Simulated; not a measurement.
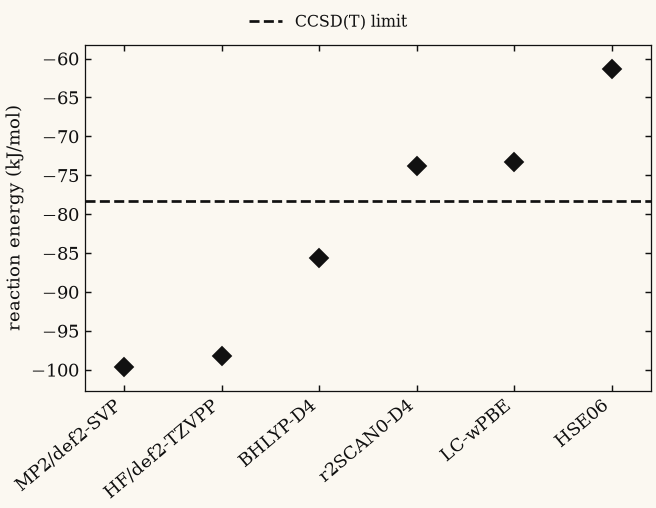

Electronic reaction energy of GaSiH₅S (S[SiH2][GaH2]) + SiH₃SOCl (O[SiH](S)Cl) → GaSiH₄SOCl (S[SiH](Cl)[O][GaH2]) + SiH₄S ([SiH3]S) (SMILES in brackets) at several levels (functionals in def2-TZVPP unless a basis is named), isolated molecules at PBE0-D4 triple-zeta geometries, minima by their frequencies, no zero-point or thermal terms. The line is frozen-core CCSD(T) at the basis limit (MP2 extrapolated from triple and quadruple zeta, plus CCSD(T) less MP2 in a smaller set). No dispersion term is added to LC-wPBE and HSE06. The distance of MP2/def2-SVP to the limit includes basis error. The limit lies 5.0 kJ/mol from CCSD(T)/def2-TZVPP, so the line itself is uncertain by a part of that.

Question: Which level comes closest to the line (CCSD(T) limit), and which misses most?

Answer: Closest r2SCAN0-D4 (−73.8 kJ/mol), against −78.3 kJ/mol; farthest MP2/def2-SVP (−99.6 kJ/mol).

Question: Give the values.

Answer:
| level | kJ/mol | less CCSD(T) limit |
| --- | --- | --- |
| MP2/def2-SVP | −99.6 | −21.3 |
| HF/def2-TZVPP | −98.2 | −19.8 |
| BHLYP-D4 | −85.6 | −7.3 |
| r2SCAN0-D4 | −73.8 | 4.5 |
| LC-wPBE | −73.3 | 5.0 |
| HSE06 | −61.4 | 17.0 |
| CCSD(T) limit | −78.3 | 0.0 |

Known limits of this run: no scalar relativity up to krypton; outer-core shells are correlated without core-valence functions, which makes the correlated values less sure; one conformer of each flexible molecule.
